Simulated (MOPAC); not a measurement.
# SiH4S2 (Si(SH)2H2), step by step

Aim: a geometry optimisation (singlet SiH4S2, PM6-D3), then a geometry optimisation (singlet SiH4S2, PM6-D3), then a calculation of the kind “saddle” (singlet SiH4S2, PM6-D3), then a saddle-point search (singlet SiH4S2, PM6-D3), then the harmonic vibrations (singlet SiH4S2, PM6-D3), then the intrinsic reaction coordinate (singlet SiH4S2, PM6-D3) of H4S2Si. 

Program for the calculation: MOPAC 23.2.5.

4 further runs of the same task are left out: 4 set aside as unsound or not needed.

### 1 The system as given

SiH4S2 has 7 atoms, charge 0, and is taken as a singlet. As SMILES, `[H][Si]([H])(S)S`. The coordinates come from a GFN2-xTB relaxation. This is one conformer, not always the lowest. The run starts from this shape.

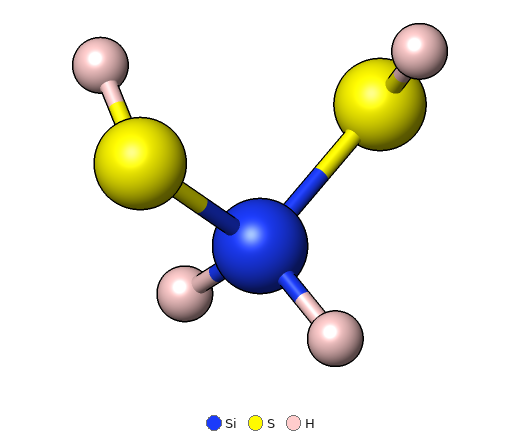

The structure, seen from a chosen angle (silicon blue, sulfur yellow, hydrogen pink).

### 2 A geometry optimisation at PM6-D3 (run 1)

run.mop reads:

```
GNORM=0.2 CYCLES=200 PM6-D3 AUX(PRECISION=9) THREADS=1
job H4S2Si
[H][Si]([H])(S)S
Si    -0.583400 1     0.014250 1    -0.409250 1
S     -0.603500 1     0.007430 1     1.739450 1
H      0.303320 1     0.958540 1     1.913240 1
S      1.430050 1    -0.028830 1    -1.160560 1
H      1.870060 1    -1.011260 1    -0.387070 1
H     -1.124790 1     1.256010 1    -0.923000 1
H     -1.291740 1    -1.196140 1    -0.772830 1
```

Launch:

```bash
mopac run.mop
```

run.out:

```text
MOPAC v23.2.5
PM6-D3 CALCULATION RESULTS
[...]
 *  GNORM      - EXIT WHEN GRADIENT NORM DROPS BELOW 0.200
[...]
           Empirical Formula: H4 Si S2  =     7 atoms
      MOLECULAR POINT GROUP   :   C2
[...]
 CYCLE:     1 TIME:   0.012 TIME LEFT:  2.00D  GRAD.:    45.741 HEAT: -23.89390
[...]
 CYCLE:    30 TIME:   0.004 TIME LEFT:  2.00D  GRAD.:     0.081 HEAT: -26.19119
[...]
     SCF FIELD WAS ACHIEVED
[...]
          FINAL HEAT OF FORMATION =        -26.19120 KCAL/MOL =    -109.58397 KJ/MOL
          COSMO AREA              =        124.43 SQUARE ANGSTROMS
          COSMO VOLUME            =        115.85 CUBIC ANGSTROMS
          GRADIENT NORM           =          0.08056          =       0.03045 PER ATOM
          IONIZATION POTENTIAL    =          9.415687 EV
          HOMO LUMO ENERGIES (EV) =         -9.416 -0.584
          NO. OF FILLED LEVELS    =         10
          MOLECULAR WEIGHT        =         96.2371         POINT GROUP:  C2
[...]
                             CARTESIAN COORDINATES
   1   Si       -0.517976550     0.012632900    -0.363379589
   2    S       -0.651857565     0.013116446     1.774559599
   3    H        0.000425310     1.146283662     2.134612429
   4    S        1.446543408    -0.031927117    -1.216346497
   5    H        1.962254522    -1.202345924    -0.765405638
   6    H       -1.085907716     1.245631577    -0.932982793
   7    H       -1.285565823    -1.188486638    -0.731407055
           Empirical Formula: H4 Si S2  =     7 atoms
      MOLECULAR POINT GROUP   :   C2
[...]
              NET ATOMIC CHARGES AND DIPOLE CONTRIBUTIONS
  ATOM NO.   TYPE          CHARGE      No. of ELECS.   s-Pop       p-Pop       d-Pop
    1         Si           0.509652        3.4903     1.18310     1.64147     0.66578
    2          S          -0.476385        6.4764     1.90556     4.46056     0.11027
    3          H           0.215885        0.7841     0.78412
    4          S          -0.476280        6.4763     1.90562     4.46035     0.11031
    5          H           0.215825        0.7842     0.78417
    6          H           0.005693        0.9943     0.99431
    7          H           0.005611        0.9944     0.99439
 DIPOLE           X         Y         Z       TOTAL
 POINT-CHG.    -1.115     0.018    -0.793     1.368
 HYBRID         0.951    -0.020     0.670     1.163
 SUM           -0.165    -0.002    -0.123     0.205
[...]
 * JOB ENDED NORMALLY *
[...]
```

Wall time 0.2 s (1 thread of Arm Neoverse N1, shared host).

Steps, from the record of the run:

```
step  energy from the first frame kept (eV)  largest force (eV/Å)
   0                                 0.0000                0.9517
   2                                -0.0433                0.4686
   4                                -0.0617                0.1946
   6                                -0.0751                0.1182
   8                                -0.0831                0.1091
  10                                -0.0856                0.0604
  12                                -0.0893                0.0855
  14                                -0.0921                0.0533
  16                                -0.0932                0.0877
  18                                -0.0941                0.0806
  20                                -0.0955                0.0592
  22                                -0.0967                0.0589
  24                                -0.0984                0.0468
  26                                -0.0991                0.0456
  28                                -0.0996                0.0185
  29                                -0.0996                0.0024
```

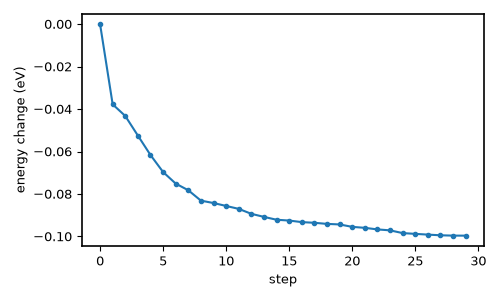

Energy along the run.

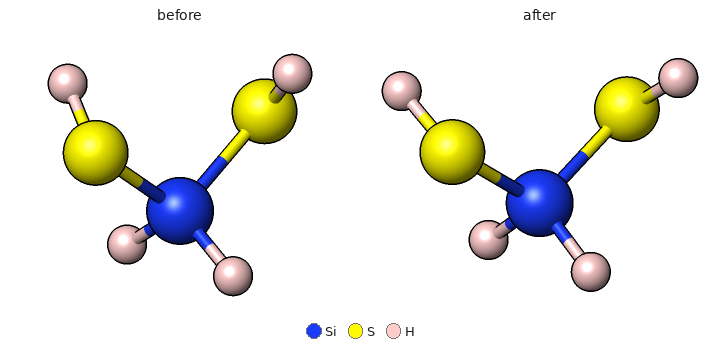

Before and after, at one scale.

After the run. Bond lengths: Si1–S2 2.142 Å, Si1–S4 2.142 Å, S2–H3 1.356 Å, S4–H5 1.356 Å, Si1–H6 1.472 Å, Si1–H7 1.472 Å. Angles: S2–Si1–S4 117.0°, Si1–S2–H3 103.6°, S2–Si1–H6 111.2°, S2–Si1–H7 102.5°, S4–Si1–H6 102.5°, S4–Si1–H7 111.2°, Si1–S4–H5 103.5°, H6–Si1–H7 112.7°.

### 3 Base: a geometry optimisation at PM6-D3 (run 2)

calc.mop reads:

```
GNORM=0.2 CYCLES=200 PM6-D3 THREADS=1 AUX(PRECISION=6)
H4S2Si charge 0

Si    -0.583400 +1     0.014250 +1    -0.409250 +1
S     -0.603500 +1     0.007430 +1     1.739450 +1
H      0.073483 +1     0.699306 +1    -0.873454 +1
S      1.430050 +1    -0.028830 +1    -1.160560 +1
H      1.870060 +1    -1.011260 +1    -0.387070 +1
H     -1.124790 +1     1.256010 +1    -0.923000 +1
H     -1.291740 +1    -1.196140 +1    -0.772830 +1
```

Launch:

```bash
mopac calc.mop
```

calc.out:

```text
MOPAC v23.2.5
PM6-D3 CALCULATION RESULTS
[...]
 *  GNORM      - EXIT WHEN GRADIENT NORM DROPS BELOW 0.200
[...]
           Empirical Formula: H4 Si S2  =     7 atoms
      MOLECULAR POINT GROUP   :   C1
[...]
 CYCLE:     1 TIME:   0.012 TIME LEFT:  2.00D  GRAD.:   490.737 HEAT:  138.3361
[...]
 CYCLE:    51 TIME:   0.004 TIME LEFT:  2.00D  GRAD.:     0.099 HEAT: -33.28384
[...]
     SCF FIELD WAS ACHIEVED
[...]
          FINAL HEAT OF FORMATION =        -33.28384 KCAL/MOL =    -139.25960 KJ/MOL
          COSMO AREA              =        124.19 SQUARE ANGSTROMS
          COSMO VOLUME            =        115.52 CUBIC ANGSTROMS
          GRADIENT NORM           =          0.09917          =       0.03748 PER ATOM
          IONIZATION POTENTIAL    =          9.181023 EV
          HOMO LUMO ENERGIES (EV) =         -9.181 -0.960
          NO. OF FILLED LEVELS    =         10
          MOLECULAR WEIGHT        =         96.2371         POINT GROUP:  C1
[...]
                             CARTESIAN COORDINATES
   1   Si       -0.428187815    -0.131238049    -0.227592615
   2    S       -0.713153453     0.035009280     1.675940286
   3    H       -0.515757915     1.843884982    -0.657678618
   4    S        1.426125749    -0.415721923    -1.222055535
   5    H        2.340238924    -0.143739821    -0.254269013
   6    H       -1.036338649     1.519211839    -1.164675804
   7    H       -1.439888764    -0.676948735    -1.133637525
           Empirical Formula: H4 Si S2  =     7 atoms
      MOLECULAR POINT GROUP   :   C1
[...]
              NET ATOMIC CHARGES AND DIPOLE CONTRIBUTIONS
  ATOM NO.   TYPE          CHARGE      No. of ELECS.   s-Pop       p-Pop       d-Pop
    1         Si           0.618421        3.3816     1.13350     1.45430     0.79378
    2          S          -0.551902        6.5519     1.93994     4.51504     0.09692
    3          H           0.108389        0.8916     0.89161
    4          S          -0.483393        6.4834     1.90245     4.47141     0.10953
    5          H           0.228564        0.7714     0.77144
    6          H           0.089667        0.9103     0.91033
    7          H          -0.009747        1.0097     1.00975
 DIPOLE           X         Y         Z       TOTAL
 POINT-CHG.    -0.771     1.971    -3.351     3.964
 HYBRID         0.847     0.050     0.423     0.948
 SUM            0.076     2.020    -2.928     3.558
[...]
 * JOB ENDED NORMALLY *
[...]
```

Wall time 0.3 s (1 thread of Arm Neoverse N1, shared host).

Steps, from the record of the run:

```
step  energy from the first frame kept (eV)  largest force (eV/Å)
   0                                 0.0000               17.3489
   3                                -5.1155                2.8486
   6                                -6.4444                3.2763
   9                                -7.0039                1.0631
  12                                -7.1986                0.3895
  15                                -7.3197                0.7521
  18                                -7.3629                0.2714
  21                                -7.3754                0.0977
  24                                -7.3944                0.2599
  27                                -7.4052                0.1063
  30                                -7.4142                0.2246
  33                                -7.4191                0.1218
  36                                -7.4306                0.1547
  39                                -7.4390                0.1204
  42                                -7.4407                0.0966
  45                                -7.4419                0.0124
  48                                -7.4421                0.0089
  50                                -7.4421                0.0028
```

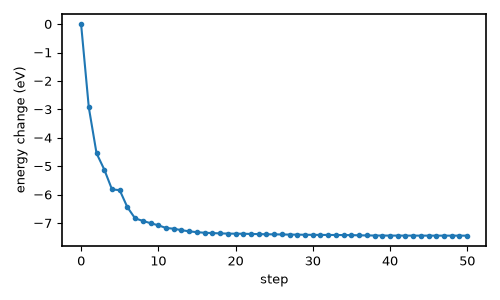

Energy along the run.

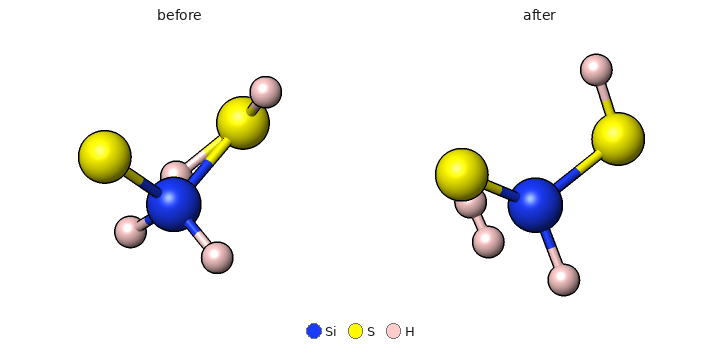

Before and after, at one scale.

After the run. Bond lengths: Si1–S2 1.932 Å, Si1–S4 2.123 Å, S4–H5 1.359 Å, Si1–H7 1.464 Å, H3–H6 0.796 Å. Angles: S2–Si1–S4 127.0°, S2–Si1–H7 122.7°, S4–Si1–H7 105.3°, Si1–S4–H5 103.1°.

### 4 A calculation of the kind “saddle” at PM6-D3 (run 3)

job.mop reads:

```
PM6-D3 SADDLE XYZ SINGLET BAR=0.03 AUX(PRECISION=6) T=10M THREADS=1
H4S2Si saddle

Si    -0.517977     0.012633    -0.363380
S     -0.651858     0.013116     1.774560
H      0.000425     1.146284     2.134612
S      1.446543    -0.031927    -1.216346
H      1.962255    -1.202346    -0.765406
H     -1.085908     1.245632    -0.932983
H     -1.285566    -1.188487    -0.731407

Si    -0.428188    -0.131238    -0.227593
S     -0.713153     0.035009     1.675940
H     -0.515758     1.843885    -0.657679
S      1.426126    -0.415722    -1.222056
H      2.340239    -0.143740    -0.254269
H     -1.036339     1.519212    -1.164676
H     -1.439889    -0.676949    -1.133638
```

Launch:

```bash
mopac job.mop
```

job.out:

```text
MOPAC v23.2.5
PM6-D3 CALCULATION RESULTS
[...]
           Empirical Formula: H4 Si S2  =     7 atoms
      MOLECULAR POINT GROUP   :   C2
[...]
 GRADIENT NORM       0.097099
[...]
 GRADIENT NORM       2.000311
[...]
 GRADIENT NORM      13.856080
[...]
     SCF FIELD WAS ACHIEVED
[...]
          FINAL HEAT OF FORMATION =         -1.70241 KCAL/MOL =      -7.12287 KJ/MOL
          COSMO AREA              =        122.48 SQUARE ANGSTROMS
          COSMO VOLUME            =        114.12 CUBIC ANGSTROMS
          GRADIENT NORM           =          8.74501          =       3.30530 PER ATOM
          IONIZATION POTENTIAL    =          9.304924 EV
          HOMO LUMO ENERGIES (EV) =         -9.305 -0.752
          NO. OF FILLED LEVELS    =         10
          MOLECULAR WEIGHT        =         96.2371         POINT GROUP:  C1
[...]
                             CARTESIAN COORDINATES
   1   Si       -0.362087197     0.061225058    -0.549372839
   2    S       -0.720540957     0.730128065     1.339385187
   3    H       -0.990749076     1.705270607    -0.031221043
   4    S        1.590754087    -0.093118428    -1.361144975
   5    H        2.232798187    -0.737768996    -0.352316999
   6    H       -0.888731627     1.449440397    -1.106235345
   7    H       -1.210924838    -0.998862673    -1.072381816
           Empirical Formula: H4 Si S2  =     7 atoms
      MOLECULAR POINT GROUP   :   C1
[...]
              NET ATOMIC CHARGES AND DIPOLE CONTRIBUTIONS
  ATOM NO.   TYPE          CHARGE      No. of ELECS.   s-Pop       p-Pop       d-Pop
    1         Si           0.575845        3.4242     1.10728     1.37869     0.93819
    2          S          -0.663657        6.6637     1.94575     4.60396     0.11394
    3          H           0.364011        0.6360     0.63599
    4          S          -0.468218        6.4682     1.90333     4.45502     0.10987
    5          H           0.223962        0.7760     0.77604
    6          H          -0.030363        1.0304     1.03036
    7          H          -0.001581        1.0016     1.00158
 DIPOLE           X         Y         Z       TOTAL
 POINT-CHG.    -1.474     0.035    -2.992     3.335
 HYBRID         1.062     0.172     1.194     1.607
 SUM           -0.412     0.207    -1.798     1.856
[...]
 * JOB ENDED NORMALLY *
[...]
```

Wall time 2.4 s (1 thread of Arm Neoverse N1, shared host).

[end of part 1 of 2]
